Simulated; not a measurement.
# Energy of FrF along an even scaling of the cell

System: FrF (Fm-3m, 2 atoms in the cell).
Method: DFT PBE, scalar-relativistic, plane waves, PAW, no spin polarisation.

The 5 runs differ only in the geometry, by an even scaling of the cell at fixed fractional positions. The structure was built on a prototype by a generator; it need not be a known phase.

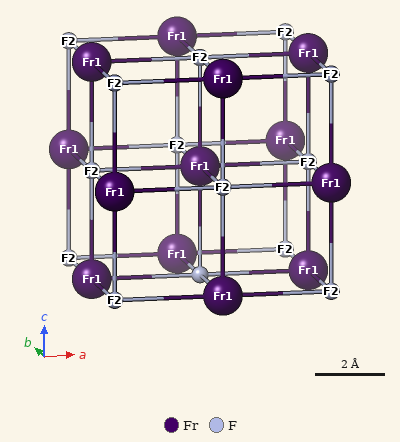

Figure 1. The structure of run 3 (ball-and-stick view of the cell 4 times as large as that of the calculation, set on its symmetry axes, seen slightly off an axis; atoms are numbered from 1 in the order of the input).

**Input of run 3**
```yaml
crystal:
  lattice:
    - [0.0, 3.2102684095, 3.2102684095]
    - [3.2102684095, 0.0, 3.2102684095]
    - [3.2102684095, 3.2102684095, 0.0]
  atoms:
    - { symbol: Fr, position: [0.5, 0.5, 0.5] }
    - { symbol: F, position: [0.0, 0.0, 0.0] }
basis:
  ecutwfc: 600
  ecutrho_ratio: 5
kpoints:
  mp_grid: { grid: [10, 10, 10] }
hamiltonian:
  xc: pbe
scf:
  occupations: { method: gaussian, width: 0.05 }
output:
  forces: true
  stress: true
  eigenvalues: true
```

Run 4 differs from it as follows:
```diff
-    - [0.0, 3.2102684095, 3.2102684095]
-    - [3.2102684095, 0.0, 3.2102684095]
-    - [3.2102684095, 3.2102684095, 0.0]
+    - [0.0, 3.2656287441, 3.2656287441]
+    - [3.2656287441, 0.0, 3.2656287441]
+    - [3.2656287441, 3.2656287441, 0.0]
```

**Results, with one run withheld**

```tsv
run	volume per atom (Å³)	free energy per atom, from the lowest run given (meV)	pressure (GPa)	gap on the mesh (eV)
1	30.827	0.00	0.01	4.36
2	31.430	0.66	−0.35	4.31
3	33.084	8.64	−1.15	4.19
4	34.826	?	?	?
5	35.264	29.50	−1.86	4.04
```

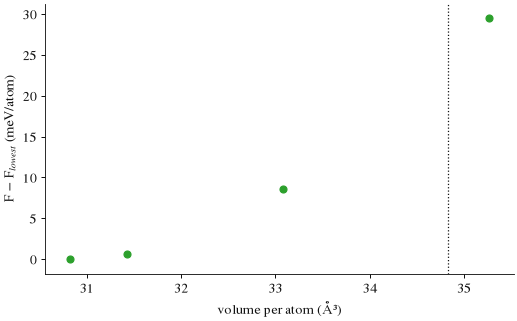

Figure 2. Free energy per atom of the runs given; the dotted line marks run 4.

What should run 4 give?

A quadratic polynomial in V^(−2/3) (the Birch–Murnaghan form), fitted to the 4 runs given, misses them by at most 0.05 meV per atom. With x = V^(−2/3) − 0.09804 Å⁻², it reads F = 5.3493 − 2862.8 x + 3.8085e+05 x² (meV per atom). At run 4 it gives 24.52 meV per atom, and the run itself gives 24.56. The slope of the fit gives a pressure −dF/dV of −1.76 GPa there, and the run prints −1.74 GPa. The fit has no minimum inside this range. The gap on the mesh goes, without turning, from 4.36 eV in run 1 to 4.04 eV in run 5; run 4 has 4.07 eV. These are gaps of this functional on this mesh, which can miss the band edges; they aren't the measured gap.

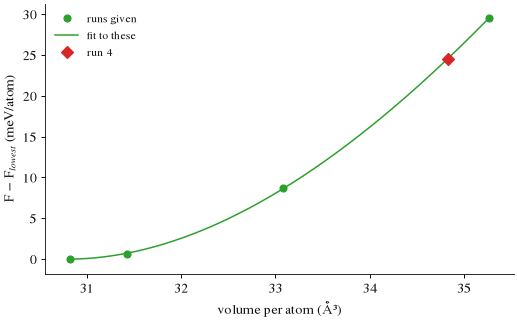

Figure 3. The fit and the withheld run.

**Output, shortened to warnings, some set-up lines, iterations and results (run 4)**
```
Basis set: ecut = 600 eV, 2277 PW (Γ), exchange–correlation on 90×90×90 points (8 copies of the dense FFT grid, shifted against one another)
Symmetry: 48 space group operations
k-points: 47 of 1000
Initial density: superposition of atomic densities (chi_scale 0.1, normalization cell, long waves kept (reshape's long-wave potential 0.00 eV rms))
[...]
SCF iter   1: F=—  HF=-15535.034306 eV  |F-HF|=—  |Δ(HF+E_count)|=         —  Δρ=3.23e-1  dr2=7.79e1  ethr=3.10e-3  ⟨swp⟩=6.2  Hψ=4816  notcnv=0
SCF iter   2: F=—  HF=-15528.555505 eV  |F-HF|=—  |Δ(HF+E_count)|=    6.48e0  Δρ=1.80e-1  dr2=1.26e1  ethr=3.10e-3  ⟨swp⟩=5.3  Hψ=2695  notcnv=0
SCF iter   3: F=—  HF=-15525.221805 eV  |F-HF|=—  |Δ(HF+E_count)|=    3.33e0  Δρ=6.43e-2  dr2=2.05e0  ethr=3.10e-3  ⟨swp⟩=3.7  Hψ=2211  notcnv=0
SCF iter   4: F=—  HF=-15524.777708 eV  |F-HF|=—  |Δ(HF+E_count)|=   4.44e-1  Δρ=1.04e-2  dr2=1.20e-1  ethr=3.10e-3  ⟨swp⟩=2.3  Hψ=1704  notcnv=0
SCF iter   5: F=—  HF=-15524.782292 eV  |F-HF|=—  |Δ(HF+E_count)|=   4.58e-3  Δρ=3.37e-3  dr2=7.89e-3  ethr=4.62e-4  ⟨swp⟩=3.0  Hψ=1874  notcnv=0
SCF iter   6: F=—  HF=-15524.780376 eV  |F-HF|=—  |Δ(HF+E_count)|=   1.92e-3  Δρ=1.15e-3  dr2=1.38e-3  ethr=3.04e-5  ⟨swp⟩=2.0  Hψ=997  notcnv=0
SCF iter   7: F=—  HF=-15524.779993 eV  |F-HF|=—  |Δ(HF+E_count)|=   3.83e-4  Δρ=3.32e-4  dr2=1.19e-4  ethr=5.31e-6  ⟨swp⟩=2.0  Hψ=934  notcnv=0
SCF iter   8: F=—  HF=-15524.779958 eV  |F-HF|=—  |Δ(HF+E_count)|=   3.50e-5  Δρ=2.66e-5  dr2=7.51e-7  ethr=4.56e-7  ⟨swp⟩=2.0  Hψ=940  notcnv=0
SCF iter   9: F=—  HF=-15524.779959 eV  |F-HF|=—  |Δ(HF+E_count)|=   7.32e-7  Δρ=6.13e-6  dr2=3.26e-8  ethr=3.85e-10  ⟨swp⟩=7.9  Hψ=4960  notcnv=0
SCF iter  10: F=-15524.779959 eV  HF=-15524.779959 eV  |F-HF|=6.69e-10  |Δ(HF+E_count)|=   9.56e-9  Δρ=1.01e-6  dr2=7.71e-10  ethr=1.25e-10  ⟨swp⟩=3.0  Hψ=2663  notcnv=0
SCF 1 converged in 10 iterations: F = -15524.779959 eV  dr2 = 7.71e-10
SCF converged after 10 iterations
Free energy (F): -15524.779959 eV
Harris-Foulkes:  -15524.779959 eV  (|F-HF|=6.69e-10)
Internal energy: -15524.779959 eV  (E = F + TS)
E sigma→0 (E₀):  -15524.779959 eV
Fermi energy:    5.413443 eV
--- Per-component energies (eV) ---
  E_band       = -521.870786
  E_kinetic    = 463.923730
  E_local      = -3250.471873  (includes V_loc(G=0)·N_el)
  E_nonlocal   = 434.892508
  E_hartree    = 1287.704604
  E_xc         = -665.536268
  E_vxc        = -271.470230  (∫ρ·V_xc dr)
  E_paw        = -11403.535324  (= ΣΔE_a)
  E_vpaw       = -474.154270  (= ΣTr[D̂ρ^β])
  E_aug_tail   = 0.000253  (compensation charges beyond the density's cutoff)
  E_ewald      = -2391.757590
  E_smearing   = -0.000000  (= −TS)
  E_closure    = 0.000000  (closes the sum)
  Σ components = -15524.779959   (vs F -15524.779959, Δ=0.00e0)
--- Forces (eV/Å), atoms counted from 1 ---
  atom   1  Fr     0.00000000    -0.00000000     0.00000000
  atom   2  F     -0.00000000    -0.00000000    -0.00000000
  max |Σ_I F_I| component: 5.61e-29 eV/Å
--- Stress (GPa, compression-positive) ---
       -1.744838      -0.000000      -0.000000
        0.000000      -1.744838      -0.000000
        0.000000       0.000000      -1.744838
  P = ⅓ Tr σ = -1.7448 GPa (-17.448 kbar)
```

Notes: Spin–orbit coupling is left out, which matters for Fr.

Timing: 5 timed runs behind this (PBE single point; inputs of 2 atoms) took 5.9 to 8 s of wall time each (median 7.2 s), on 2 threads (processor not recorded). The program was a development build.
